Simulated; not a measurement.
**Si2H4OF2: nudged elastic band**

System: Si2H4OF2.
Method: RKS r2SCAN-D4/def2-SVP.

It belongs to a series of runs on one base structure; here: band between the two ends. Figures and captions count atoms from 1; the log counts them from 0 in places.

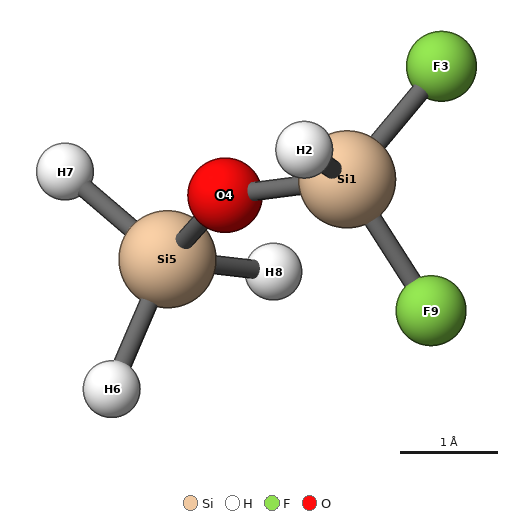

Fig. 1: The structure as given in the input (ball-and-stick view, seen at a tilt; atoms are numbered from 1 in the order of the input). Bond lengths as drawn: F–Si 1.61 Å, H–Si 1.47 to 1.49 Å and O–Si 1.62 to 1.67 Å.

The input:
```yaml
crystal:
  periodic: [false, false, false]
  atoms:
    - { symbol: Si, position_ang: [0.152057, -0.026796, 0.241812] }
    - { symbol: H, position_ang: [0.580185, 0.02652, 1.645695] }
    - { symbol: F, position_ang: [1.403916, 0.303771, -0.714381] }
    - { symbol: O, position_ang: [-1.060034, 1.014909, -0.050154] }
    - { symbol: Si, position_ang: [-2.379301, 1.413892, -0.996867] }
    - { symbol: H, position_ang: [-3.601827, 0.779662, -0.428666] }
    - { symbol: H, position_ang: [-2.521966, 2.894534, -0.98151] }
    - { symbol: H, position_ang: [-2.168246, 0.939162, -2.395431] }
    - { symbol: F, position_ang: [-0.327788, -1.518754, -0.133497] }
basis:
  gaussian: { orbitals: def2-SVP }
hamiltonian:
  xc: r2scan
  dispersion: d4
neb:
  order_check: false
  images: 7
  f_tol: 0.05
  max_iterations: 60
  final_atoms:
    - { symbol: Si, position_ang: [-0.46804643, -0.52878188, 1.00061703] }
    - { symbol: H, position_ang: [0.74015318, 1.00861932, -0.26810259] }
    - { symbol: F, position_ang: [1.39736021, 0.3289493, -0.19647595] }
    - { symbol: O, position_ang: [-0.97730003, 0.93994597, 0.27885815] }
    - { symbol: Si, position_ang: [-2.17248172, 1.31285651, -0.85630738] }
    - { symbol: H, position_ang: [-3.38748859, 0.49059973, -0.59769893] }
    - { symbol: H, position_ang: [-2.49138898, 2.75854641, -0.7109198] }
    - { symbol: H, position_ang: [-1.665064, 1.05370174, -2.23403382] }
    - { symbol: F, position_ang: [-0.89874764, -1.53753709, -0.22893574] }
  initial_path:
    images:
      - { positions_ang: [[0.152057, -0.026796, 0.241812], [0.580185, 0.02652, 1.645695], [1.403916, 0.303771, -0.714381], [-1.060034, 1.014909, -0.050154], [-2.379301, 1.413892, -0.996867], [-3.601827, 0.779662, -0.428666], [-2.521966, 2.894534, -0.98151], [-2.168246, 0.939162, -2.395431], [-0.327788, -1.518754, -0.133497]] }
      - { positions_ang: [[0.11394413, -0.01959184, 0.18238119], [0.65511798, 0.02084065, 1.58711714], [1.48570453, 0.22911887, -0.4211964], [-0.99304918, 1.10403939, -0.17721205], [-2.38431127, 1.41639503, -1.00875372], [-3.50474406, 0.74434748, -0.3518585], [-2.60737479, 2.87294625, -0.99725809], [-2.25618248, 0.92206603, -2.39411727], [-0.43210885, -1.46326187, -0.23210131]] }
      - { positions_ang: [[0.07583125, -0.01238767, 0.12295038], [0.73005095, 0.01516131, 1.52853927], [1.56749306, 0.15446674, -0.1280118], [-0.92606437, 1.19316979, -0.30427009], [-2.38932154, 1.41889806, -1.02064043], [-3.40766113, 0.70903296, -0.275051], [-2.69278358, 2.8513585, -1.01300618], [-2.34411896, 0.90497006, -2.39280354], [-0.53642969, -1.40776974, -0.33070562]] }
      - { positions_ang: [[0.03771838, -0.00518351, 0.06351957], [0.80498393, 0.00948196, 1.46996141], [1.64928159, 0.07981461, 0.1651728], [-0.85907955, 1.28230018, -0.43132814], [-2.39433181, 1.4214011, -1.03252715], [-3.31057819, 0.67371844, -0.1982435], [-2.77819236, 2.82977075, -1.02875426], [-2.43205545, 0.88787409, -2.39148981], [-0.64075054, -1.35227761, -0.42930992]] }
      - { positions_ang: [[-0.0003945, 0.00202065, 0.00408876], [0.8799169, 0.00380262, 1.41138355], [1.73107013, 0.00516248, 0.4583574], [-0.79209474, 1.37143057, -0.55838618], [-2.39934208, 1.42390413, -1.04441387], [-3.21349525, 0.63840392, -0.121436], [-2.86360115, 2.808183, -1.04450235], [-2.51999193, 0.87077811, -2.39017608], [-0.74507138, -1.29678548, -0.52791423]] }
      - { positions_ang: [[-0.11730748, -0.13067998, 0.25322083], [0.84497597, 0.25500679, 0.99151202], [1.64764265, 0.08610919, 0.29464906], [-0.83839606, 1.26355942, -0.3490751], [-2.34262699, 1.39614222, -0.99738724], [-3.25699359, 0.60145287, -0.24050173], [-2.77054811, 2.79577385, -0.96110671], [-2.30625995, 0.91650902, -2.35114051], [-0.78349045, -1.35697339, -0.45316961]] }
      - { positions_ang: [[-0.23422046, -0.26338061, 0.50235289], [0.81003504, 0.50621097, 0.57164048], [1.56421517, 0.16705589, 0.13094073], [-0.88469738, 1.15568827, -0.13976402], [-2.2859119, 1.36838032, -0.95036062], [-3.30049192, 0.56450182, -0.35956746], [-2.67749507, 2.78336471, -0.87771107], [-2.09252796, 0.96223993, -2.31210495], [-0.82190951, -1.41716129, -0.37842498]] }
      - { positions_ang: [[-0.35113344, -0.39608125, 0.75148496], [0.77509411, 0.75741514, 0.15176895], [1.48078769, 0.2480026, -0.03276761], [-0.9309987, 1.04781712, 0.06954707], [-2.22919681, 1.34061842, -0.903334], [-3.34399025, 0.52755078, -0.47863319], [-2.58444202, 2.77095556, -0.79431543], [-1.87879598, 1.00797083, -2.27306938], [-0.86032858, -1.47734919, -0.30368036]] }
      - { positions_ang: [[-0.46804643, -0.52878188, 1.00061703], [0.74015318, 1.00861932, -0.26810259], [1.39736021, 0.3289493, -0.19647595], [-0.97730003, 0.93994597, 0.27885815], [-2.17248172, 1.31285651, -0.85630738], [-3.38748859, 0.49059973, -0.59769893], [-2.49138898, 2.75854641, -0.7109198], [-1.665064, 1.05370174, -2.23403382], [-0.89874764, -1.53753709, -0.22893574]] }
```

Machine: 4 threads of Arm Neoverse V1, 24 GiB of memory available, shared host.

Command:
```bash
dft run input.yaml --threads 4 --pin off --max-ram 5120MiB --backend cpu --events-out ev --progress --plain --runs-dir out
```

Log:
```
Engine: dft, aarch64-unknown-linux-gnu
Functional definition: r2SCAN
  parameter k0 = 0.174
  parameter k1 = 0.065
  parameter a1 = 4.9479
  exchange = r2scan_x(k0 = k0, k1 = k1, a1 = a1)
  correlation = r2scan_c
1063 factors; their error is unknown
mean field evaluation 1: about -23285.1884 eV, gradient 6.1e1 eV
mean field evaluation 2: about -23271.1850 eV, gradient 1.1e2 eV
mean field evaluation 4: about -23291.0590 eV, gradient 6.3e0 eV
mean field evaluation 8: about -23291.0390 eV, gradient 2.9e-2 eV
mean field -23291.03903268 eV, -855.9298972178 hartree, gradient 3.2e-5 eV, S^2 0.000000; 0 other end points of the search recorded, 0 dependent functions left out
the calculation of the forces begins
reference -23291.03904282 eV, -855.9298975905 hartree; 29, 29 occupied and 69, 69 virtual orbitals, 1063 factors
1063 factors; their error is unknown
mean field evaluation 16: about -23282.2045 eV, gradient 6.1e1 eV
mean field evaluation 32: about -23288.1622 eV, gradient 7.3e-5 eV
mean field -23288.16217820 eV, -855.8241747656 hartree, gradient 7.3e-5 eV, S^2 0.000000; 0 other end points of the search recorded, 0 dependent functions left out
[... from here on the field's lines of each further geometry are left out, up to the last ...]
NEB iter   1: max|band force component| = 8.348e0 eV/Å  barrier→ = 6.6987 eV  barrier← = 3.8244 eV  Δτ_max = 0.2000 Å  (240 SCF iters)
NEB iter   2: max|band force component| = 4.440e0 eV/Å  barrier→ = 4.8131 eV  barrier← = 1.9389 eV  Δτ_max = 0.2000 Å  (232 SCF iters)
NEB iter   3: max|band force component| = 3.642e0 eV/Å  barrier→ = 3.8992 eV  barrier← = 1.0250 eV  Δτ_max = 0.2000 Å  (231 SCF iters)
NEB iter   4: max|band force component| = 2.995e0 eV/Å  barrier→ = 3.4745 eV  barrier← = 0.6003 eV  Δτ_max = 0.2000 Å  (230 SCF iters)
NEB iter   5: max|band force component| = 2.524e0 eV/Å  barrier→ = 3.2587 eV  barrier← = 0.3845 eV  Δτ_max = 0.2000 Å  (233 SCF iters)
NEB iter   6: max|band force component| = 3.821e0 eV/Å  barrier→ = 3.6831 eV  barrier← = 0.8089 eV  Δτ_max = 0.1010 Å  (228 SCF iters)
NEB iter   7: max|band force component| = 2.327e0 eV/Å  barrier→ = 3.2111 eV  barrier← = 0.3369 eV  Δτ_max = 0.2000 Å  (201 SCF iters)
NEB iter   8: max|band force component| = 2.069e0 eV/Å  barrier→ = 3.1197 eV  barrier← = 0.2455 eV  Δτ_max = 0.2000 Å  (224 SCF iters)
NEB iter   9: max|band force component| = 1.751e0 eV/Å  barrier→ = 3.5914 eV  barrier← = 0.7172 eV  Δτ_max = 0.1975 Å  (225 SCF iters)
NEB iter  10: max|band force component| = 1.600e0 eV/Å  barrier→ = 3.5726 eV  barrier← = 0.6983 eV  Δτ_max = 0.1969 Å  (220 SCF iters)
NEB iter  11: max|band force component| = 5.237e0 eV/Å  barrier→ = 3.6676 eV  barrier← = 0.7933 eV  Δτ_max = 0.0993 Å  (225 SCF iters)
NEB iter  12: max|band force component| = 1.560e0 eV/Å  barrier→ = 3.2469 eV  barrier← = 0.3727 eV  Δτ_max = 0.1990 Å  (206 SCF iters)
NEB iter  13: max|band force component| = 1.713e0 eV/Å  barrier→ = 3.4120 eV  barrier← = 0.5378 eV  Δτ_max = 0.1008 Å  (212 SCF iters)
NEB iter  14: max|band force component| = 6.619e-1 eV/Å  barrier→ = 3.5538 eV  barrier← = 0.6795 eV  Δτ_max = 0.1105 Å  (204 SCF iters)
NEB iter  15: max|band force component| = 5.758e-1 eV/Å  barrier→ = 3.5832 eV  barrier← = 0.7090 eV  CI = image 4  Δτ_max = 0.0749 Å  (203 SCF iters)
NEB iter  16: max|band force component| = 4.618e-1 eV/Å  barrier→ = 3.5991 eV  barrier← = 0.7249 eV  CI = image 4  Δτ_max = 0.0440 Å  (208 SCF iters)
NEB iter  17: max|band force component| = 2.088e-1 eV/Å  barrier→ = 3.5882 eV  barrier← = 0.7139 eV  CI = image 4  Δτ_max = 0.1960 Å  (213 SCF iters)
NEB iter  18: max|band force component| = 1.945e-1 eV/Å  barrier→ = 3.5805 eV  barrier← = 0.7063 eV  CI = image 4  Δτ_max = 0.1000 Å  (212 SCF iters)
NEB iter  19: max|band force component| = 1.184e-1 eV/Å  barrier→ = 3.5771 eV  barrier← = 0.7028 eV  CI = image 4  Δτ_max = 0.0578 Å  (205 SCF iters)
NEB iter  20: max|band force component| = 6.544e-2 eV/Å  barrier→ = 3.5736 eV  barrier← = 0.6993 eV  CI = image 4  Δτ_max = 0.0679 Å  (208 SCF iters)
NEB iter  21: max|band force component| = 5.257e-2 eV/Å  barrier→ = 3.5716 eV  barrier← = 0.6973 eV  CI = image 4  Δτ_max = 0.0495 Å  (209 SCF iters)
NEB iter  22: max|band force component| = 7.386e-2 eV/Å  barrier→ = 3.5702 eV  barrier← = 0.6959 eV  CI = image 4  Δτ_max = 0.0247 Å  (209 SCF iters)
NEB iter  23: max|band force component| = 5.233e-2 eV/Å  barrier→ = 3.5694 eV  barrier← = 0.6952 eV  CI = image 4  Δτ_max = 0.0248 Å  (210 SCF iters)
the calculation of the forces begins
reference -23288.09852264 eV, -855.8218354669 hartree; 29, 29 occupied and 69, 69 virtual orbitals, 1063 factors
1063 factors; their error is unknown
mean field evaluation 1440: about -23287.5534 eV, gradient 4.1e-2 eV
mean field -23287.46949021 eV, -855.7987189516 hartree, gradient 1.8e-5 eV, S^2 0.000000; 1 other end points of the search recorded, 0 dependent functions left out
the calculation of the forces begins
reference -23287.46950047 eV, -855.7987193284 hartree; 29, 29 occupied and 69, 69 virtual orbitals, 1063 factors
NEB iter  24: max|band force component| = 4.915e-2 eV/Å  barrier→ = 3.5689 eV  barrier← = 0.6947 eV  CI = image 4  Δτ_max = 0.0000 Å  (405 SCF iters)
```

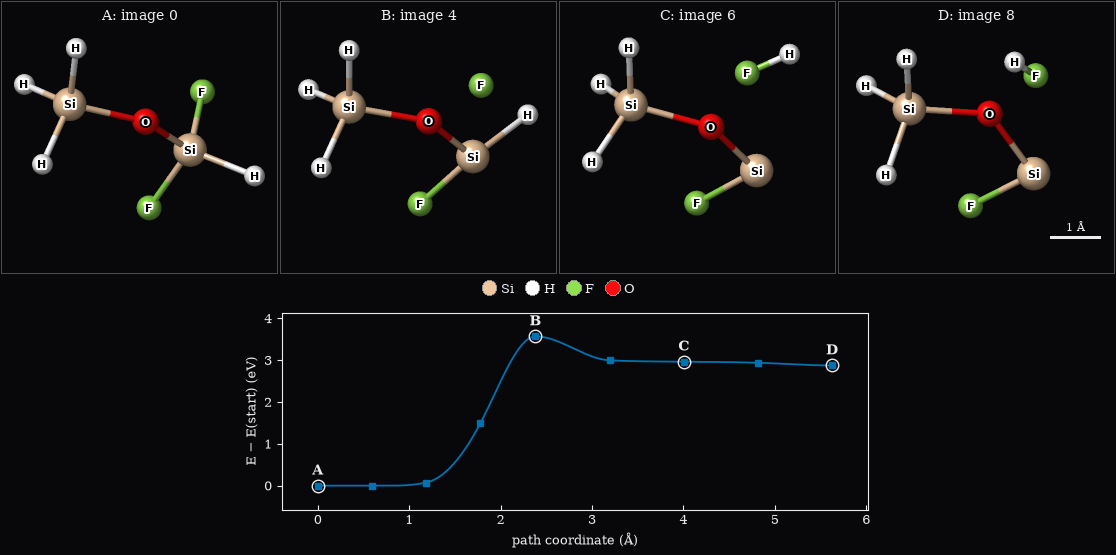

Fig. 2: Images of the last band (counted from 0; ball-and-stick, seen at a tilt) above the energy along the path; the line is a cubic interpolation that uses the forces. The highest image is number 4, 3.569 eV above the start and 0.695 eV above the end (the climbing image); the end lies 2.874 eV above the start. The path is 5.63 Å long. The band converged in 24 iterations.

```
Total energy: -23287.51570928 eV, -855.8004174709 hartree
Atom 0 at    -0.232308    -0.129993     0.677641 Å, force     0.001703    -0.014837     0.000563 eV/Å
Atom 1 at     1.371720     0.173385     0.884552 Å, force     0.001002     0.004030    -0.003622 eV/Å
Atom 2 at     1.390942     0.349620    -0.287000 Å, force    -0.006230    -0.002890     0.006280 eV/Å
Atom 3 at    -1.287011     1.033066     0.205962 Å, force     0.003337     0.023068    -0.008817 eV/Å
Atom 4 at    -2.388115     1.380178    -1.016830 Å, force     0.005542    -0.017308     0.000255 eV/Å
Atom 5 at    -3.669398     0.672672    -0.739917 Å, force    -0.001802     0.002704     0.001895 eV/Å
Atom 6 at    -2.608254     2.850550    -1.015997 Å, force    -0.004168    -0.002515     0.003086 eV/Å
Atom 7 at    -1.847811     0.942952    -2.334981 Å, force     0.002145     0.006835    -0.000492 eV/Å
Atom 8 at    -0.652768    -1.445530    -0.186428 Å, force    -0.001529     0.000913     0.000852 eV/Å
Dipole moment:    -0.108109     0.149782     0.103585 e Å
this run last wrote the band of iteration 24 to [file]
```

The last band as extended XYZ (Å, eV, eV/Å):
```
9
Properties=species:S:1:pos:R:3:forces:R:3 image=0 energy=-23291.08463
Si    0.1521   -0.0268    0.2418   -0.0057  -0.0107   0.0076
H     0.5802    0.0265    1.6457   -0.0110   0.0041  -0.0248
F     1.4039    0.3038   -0.7144   -0.0284  -0.0068   0.0081
O    -1.0600    1.0149   -0.0502    0.0070  -0.0037   0.0029
Si   -2.3793    1.4139   -0.9969    0.0067   0.0113  -0.0273
H    -3.6018    0.7797   -0.4287    0.0137   0.0003  -0.0007
H    -2.5220    2.8945   -0.9815    0.0003  -0.0100   0.0070
H    -2.1682    0.9392   -2.3954   -0.0026   0.0005   0.0245
F    -0.3278   -1.5188   -0.1335    0.0200   0.0150   0.0026
9
Properties=species:S:1:pos:R:3:forces:R:3 image=1 energy=-23291.08472
Si    0.1375   -0.0233    0.2614   -0.0052  -0.0390   0.0169
H     0.7122    0.1853    1.5952   -0.0078  -0.0045   0.0012
F     1.2861    0.1436   -0.8533   -0.0067   0.0205  -0.0121
O    -1.0780    1.0161   -0.0226    0.0041   0.0212  -0.0177
Si   -2.3636    1.4173   -1.0148    0.0080  -0.0013  -0.0075
H    -3.5564    0.6136   -0.6283   -0.0004   0.0037   0.0053
H    -2.6434    2.8661   -0.8324   -0.0022   0.0011   0.0046
H    -2.0095    1.1404   -2.4359   -0.0034   0.0002  -0.0037
F    -0.4080   -1.5322    0.1177    0.0135  -0.0019   0.0129
9
Properties=species:S:1:pos:R:3:forces:R:3 image=2 energy=-23291.01427
Si    0.0805    0.0128    0.2947    0.1137   0.0584  -0.1721
H     0.8817    0.0793    1.5176   -0.3639  -0.0294   0.3410
F     1.1625    0.3485   -0.8463   -0.0827  -0.0123  -0.3523
O    -1.1880    1.0381    0.1972    0.0881  -0.0171  -0.0118
Si   -2.3432    1.3761   -0.9822    0.0353   0.0154  -0.0114
H    -3.6250    0.6855   -0.6666    0.0533   0.0011   0.0669
H    -2.5577    2.8469   -1.0238    0.0151  -0.0013   0.0507
H    -1.8422    0.9061   -2.3069    0.0028  -0.0055   0.0185
F    -0.4917   -1.4664    0.0032    0.1384  -0.0092   0.0705
9
Properties=species:S:1:pos:R:3:forces:R:3 image=3 energy=-23289.59484
Si   -0.0277   -0.0274    0.4431    1.4965   0.5961  -1.8254
H     1.2003    0.1107    1.2432   -1.2467  -0.5154   2.5744
F     1.2539    0.3434   -0.5386   -0.9368   0.0366  -1.8397
O    -1.2573    1.0341    0.2255    0.1758  -0.0658   0.2052
Si   -2.3694    1.3727   -1.0094    0.1045  -0.0511   0.1411
H    -3.6605    0.6835   -0.7283    0.0538   0.0025   0.0654
H    -2.5858    2.8445   -1.0513    0.0472  -0.0305   0.0644
H    -1.8425    0.9052   -2.3262    0.0475  -0.0004   0.0927
F    -0.6340   -1.4399   -0.0710    0.2581   0.0280   0.5219
9
Properties=species:S:1:pos:R:3:forces:R:3 image=4 energy=-23287.51570
Si   -0.2323   -0.1300    0.6776    0.0017  -0.0148   0.0006
H     1.3717    0.1734    0.8846    0.0010   0.0040  -0.0036
F     1.3909    0.3496   -0.2870   -0.0062  -0.0029   0.0063
O    -1.2870    1.0331    0.2060    0.0033   0.0231  -0.0088
Si   -2.3881    1.3802   -1.0168    0.0055  -0.0173   0.0003
H    -3.6694    0.6727   -0.7399   -0.0018   0.0027   0.0019
H    -2.6083    2.8506   -1.0160   -0.0042  -0.0025   0.0031
H    -1.8478    0.9430   -2.3350    0.0021   0.0068  -0.0005
F    -0.6528   -1.4455   -0.1864   -0.0015   0.0009   0.0009
9
Properties=species:S:1:pos:R:3:forces:R:3 image=5 energy=-23288.08829
Si   -0.5518   -0.2958    0.9146   -0.0394  -0.0350   0.0570
H     1.9082    0.3445    0.5875    0.0834   0.0283  -0.0562
F     1.4755    0.3971   -0.2370    0.0145   0.0012   0.0250
O    -1.4123    0.9790    0.2920   -0.0386   0.0125   0.0088
Si   -2.4129    1.3641   -0.9986    0.0078  -0.0162  -0.0035
H    -3.7145    0.6548   -0.8372   -0.0130   0.0051  -0.0175
H    -2.6413    2.8347   -0.9767   -0.0013  -0.0006  -0.0003
H    -1.7935    0.9736   -2.2967    0.0181   0.0062   0.0009
F    -0.7803   -1.4252   -0.2610   -0.0314  -0.0015  -0.0143
9
Properties=species:S:1:pos:R:3:forces:R:3 image=6 energy=-23288.11956
Si   -0.6231   -0.4621    0.9986   -0.0014  -0.0118  -0.0013
H     1.8488    0.7247    0.2039   -0.0008   0.0048  -0.0110
F     1.2410    0.3909   -0.4159   -0.0026   0.0011   0.0020
O    -1.5005    0.8553    0.4835   -0.0047   0.0074   0.0019
Si   -2.3126    1.3370   -0.9054    0.0082  -0.0040   0.0002
H    -3.6418    0.6650   -0.9740   -0.0008   0.0001  -0.0029
H    -2.5075    2.8113   -0.8283   -0.0030  -0.0003   0.0039
H    -1.5236    1.0065   -2.1258    0.0096   0.0006   0.0003
F    -0.9038   -1.5016   -0.2497   -0.0045   0.0021   0.0068
9
Properties=species:S:1:pos:R:3:forces:R:3 image=7 energy=-23288.14651
Si   -0.5647   -0.5578    1.0046   -0.0010  -0.0245   0.0125
H     1.3068    1.1575   -0.1082   -0.0535   0.0364  -0.0192
F     1.3122    0.2786   -0.4126    0.0027  -0.0204   0.0103
O    -1.2746    0.8687    0.4835    0.0226   0.0096  -0.0142
Si   -2.2215    1.2944   -0.8422    0.0067   0.0057   0.0072
H    -3.5123    0.5489   -0.8228    0.0156  -0.0079   0.0029
H    -2.4950    2.7549   -0.7414    0.0096  -0.0001   0.0023
H    -1.4979    1.0170   -2.1157    0.0106   0.0046  -0.0017
F    -0.9761   -1.5355   -0.2582   -0.0134  -0.0032  -0.0002
9
Properties=species:S:1:pos:R:3:forces:R:3 image=8 energy=-23288.21039
Si   -0.4680   -0.5288    1.0006   -0.0008  -0.0241  -0.0052
H     0.7402    1.0086   -0.2681    0.0160  -0.0154  -0.0031
F     1.3974    0.3289   -0.1965   -0.0138   0.0195  -0.0005
O    -0.9773    0.9399    0.2789   -0.0070   0.0060  -0.0022
Si   -2.1725    1.3129   -0.8563    0.0065   0.0059  -0.0162
H    -3.3875    0.4906   -0.5977    0.0032   0.0020   0.0033
H    -2.4914    2.7585   -0.7109   -0.0053   0.0000   0.0065
H    -1.6651    1.0537   -2.2340    0.0003  -0.0041   0.0037
F    -0.8987   -1.5375   -0.2289    0.0011   0.0102   0.0137
```

Key numbers:

| quantity | value |
| --- | --- |
| outcome | converged |
| highest image above the start | 3.569 eV |
| highest image above the end | 0.695 eV |
| wall time | 5.1 min (CPU time 19 min) |
| peak memory | 0.18 GiB |

Whether the highest image is a saddle point, and of what order, was not checked.
